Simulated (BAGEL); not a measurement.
# GeHF2 (SMILES [F][GeH][F]) at ROHF/6-31G(d) (density fitting with qzvpp-jkfit, spherical functions)

What is the energy change on altering one bond length of GeHF2 at ROHF/6-31G* (density fitting with qzvpp-jkfit, spherical functions)? 

The results are computed with BAGEL 1.2.2.

3 further runs of the same task are left out: 3 set aside as unsound or not needed.

### 1 The molecule

GeHF2: 4 atoms, total charge 0, spin state doublet. SMILES: `[F][GeH][F]`. The shape is that of a PBE0-D4/def2-TZVP optimisation.

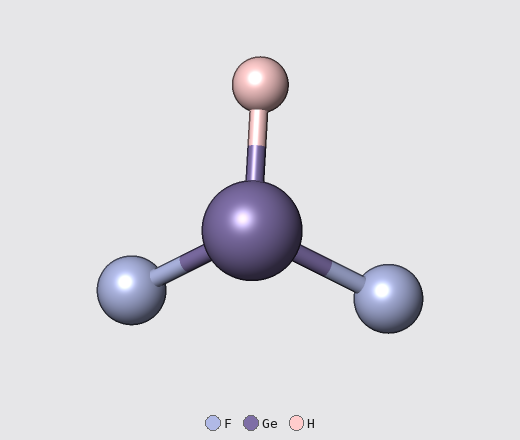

The structure, seen from a chosen angle (fluorine light blue, germanium purple, hydrogen pink).

### 2 The energy at ROHF/6-31G(d) (density fitting with qzvpp-jkfit, spherical functions)

Input file hf.json:

```json
{ "bagel" : [

{
  "title" : "molecule",
  "basis" : "6-31gs.json",
  "df_basis" : "qzvpp-jkfit",
  "angstrom" : true,
  "geometry" : [
    { "atom" : "F", "xyz" : [      -0.250300,      -0.050400,       1.551900 ] },
    { "atom" : "Ge", "xyz" : [       0.499400,      -0.086500,      -0.009500 ] },
    { "atom" : "F", "xyz" : [      -0.446800,      -1.234800,      -0.896800 ] },
    { "atom" : "H", "xyz" : [       0.253200,       1.311400,      -0.665800 ] }
  ]
},

{
  "title" : "rohf",
  "nopen" : 1
},

{
  "title" : "print",
  "file" : "orbitals.molden",
  "orbitals" : true
}

]}
```

The basis set 6-31G* is read from a file made from the Basis Set Exchange's data (not shown).

Run with:

```bash
$ BAGEL_NUM_THREADS=1 BAGEL hf.json > hf.out
```

The log of the run:

```text
* using 1 threads per process

  ===============================================================
  ===============================================================

  *** Geometry ***

  { "atom" : "F", "xyz" : [     -0.472998,     -0.095242,      2.932666 ] },
  { "atom" : "Ge", "xyz" : [      0.943729,     -0.163461,     -0.017952 ] },
  { "atom" : "F", "xyz" : [     -0.844330,     -2.333434,     -1.694706 ] },
  { "atom" : "H", "xyz" : [      0.478479,      2.478187,     -1.258180 ] },

  Number of auxiliary basis functions:      438

  Since a DF basis is specified, we compute 2- and 3-index integrals:
    o Being stored without compression. Storage requirement is 0.013 GB

  Number of basis functions:       62
  Number of electrons      :       51

    * METHOD: MOLECULE                             0.18

  *** Open-shell HF ***

  === Nuclear Repulsion ===
   206.0820727809

      * DIIS with orbital gradients will be used.

  === ROHF iteration (6-31gs.json) ===
      0      -2274.30986223          0.05356778           0.08
      1      -2274.44455194          0.04003583           0.08
      2      -2274.51062127          0.02642720           0.08
      3      -2274.56131596          0.00160055           0.08
      4      -2274.56221165          0.00090365           0.08
      5      -2274.56255374          0.00031241           0.08
      6      -2274.56263929          0.00006274           0.08
      7      -2274.56267222          0.00001409           0.08
      8      -2274.56267609          0.00000467           0.08
      9      -2274.56267617          0.00000139           0.08
     10      -2274.56267623          0.00000051           0.08
     11      -2274.56267628          0.00000027           0.08
     12      -2274.56267629          0.00000008           0.08
     13      -2274.56267630          0.00000002           0.08
     14      -2274.56267630          0.00000001           0.08
    * SCF iteration converged.

    * S^2 (ROHF) is 0.7500

    * Permanent dipole moment:
           (   -0.954502,    -0.562686,     0.348870) a.u.

    * METHOD: ROHF                                 1.39

    * METHOD: PRINT                                0.01

  ===============================================================
```

Run time: 1.7 s. Hardware: 1 thread of Arm Neoverse V1, shared host; peak memory 0.088 GiB.

### 3 The distorted shape at the same level

Input file hf.json:

```json
{ "bagel": [

{
  "title": "molecule",
  "basis": "6-31gs.json",
  "df_basis": "qzvpp-jkfit",
  "angstrom": true,
  "geometry": [
    { "atom": "F", "xyz": [   -0.108344,    0.121876,    1.685019 ] },
    { "atom": "Ge", "xyz": [    0.641356,    0.085776,    0.123619 ] },
    { "atom": "F", "xyz": [   -0.446800,   -1.234800,   -0.896800 ] },
    { "atom": "H", "xyz": [    0.395156,    1.483676,   -0.532681 ] }
  ]
},
{ "title": "rohf", "charge": 0, "nopen": 1 },
{ "title": "print", "file": "orbitals.molden", "orbitals": true }

]}
```

The basis set 6-31G* is read from a file made from the Basis Set Exchange's data (not shown).

Run with:

```bash
$ BAGEL_NUM_THREADS=1 BAGEL hf.json > hf.out
```

The log of the run:

```text
* using 1 threads per process

  ===============================================================
  ===============================================================

  *** Geometry ***

  { "atom" : "F", "xyz" : [     -0.204740,      0.230312,      3.184224 ] },
  { "atom" : "Ge", "xyz" : [      1.211987,      0.162093,      0.233606 ] },
  { "atom" : "F", "xyz" : [     -0.844330,     -2.333434,     -1.694706 ] },
  { "atom" : "H", "xyz" : [      0.746737,      2.803741,     -1.006621 ] },

  Number of auxiliary basis functions:      438

  Since a DF basis is specified, we compute 2- and 3-index integrals:
    o Being stored without compression. Storage requirement is 0.013 GB

  Number of basis functions:       62
  Number of electrons      :       51

    * METHOD: MOLECULE                             0.18

  *** Open-shell HF ***

  === Nuclear Repulsion ===
   193.3503589430

      * DIIS with orbital gradients will be used.

  === ROHF iteration (6-31gs.json) ===
      0      -2274.23933537          0.05593741           0.09
      1      -2274.37069373          0.04585883           0.08
      2      -2274.45331464          0.03185610           0.08
      3      -2274.53054254          0.00194596           0.08
      4      -2274.53194127          0.00110944           0.08
      5      -2274.53248155          0.00046617           0.08
      6      -2274.53262420          0.00011305           0.08
      7      -2274.53267607          0.00004862           0.08
      8      -2274.53268283          0.00001285           0.08
      9      -2274.53268357          0.00000522           0.08
     10      -2274.53268358          0.00000193           0.08
     11      -2274.53268357          0.00000097           0.08
     12      -2274.53268354          0.00000042           0.08
     13      -2274.53268355          0.00000020           0.08
     14      -2274.53268356          0.00000009           0.08
     15      -2274.53268356          0.00000004           0.08
     16      -2274.53268357          0.00000002           0.08
     17      -2274.53268357          0.00000001           0.08
    * SCF iteration converged.

    * S^2 (ROHF) is 0.7500

    * Permanent dipole moment:
           (   -1.227640,    -0.953993,     0.078177) a.u.

    * METHOD: ROHF                                 1.65

    * METHOD: PRINT                                0.01

  ===============================================================
```

It took 2 s on 1 thread of Arm Neoverse V1, shared host; peak memory 0.088 GiB.

### 4 Outcome

Level: ROHF/6-31G* (density fitting with qzvpp-jkfit, spherical functions).

```
                                                          quantity           value
                                         first shape: total energy  -2274.56268 Eh
                                        first shape: dipole moment          2.95 D
                                                 first shape: ⟨S²⟩           0.750
                                     distorted shape: total energy  -2274.53268 Eh
                                    distorted shape: dipole moment          3.96 D
                                             distorted shape: ⟨S²⟩           0.750
energy change with the Ge2–F3 bond stretched from 1.732 to 1.992 Å        0.816 eV
```

In words: With the Ge2–F3 bond stretched from 1.732 to 1.992 Å the energy rises by 0.82 eV (78.7 kJ/mol). The first shape isn't relaxed at this level, so the change isn't measured from a minimum.
